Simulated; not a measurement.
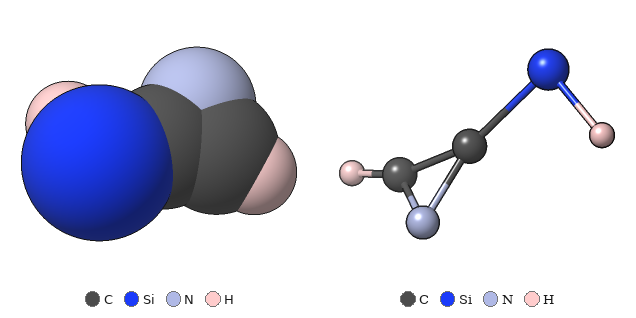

Two views of one molecule.

State: neutral, doublet. The computed structure is the end point of a PBE0-D4/def2-TZVP optimisation. No frequency run is at hand to confirm it as a minimum.

Describe the molecule.

It has 6 atoms: 2 carbon, 2 hydrogen, 1 nitrogen and 1 silicon (C₂H₂NSi). This geometry has C1 symmetry. It is an open-shell species. Coordination, clear cases only: 1 Si bent.

Run time: the PBE0-D4/def2-TZVP run behind this (6 atoms in its input) took 42 s of wall time on 2 threads of Arm Neoverse V1. The host was shared, so the time is rough. The program was a development build.
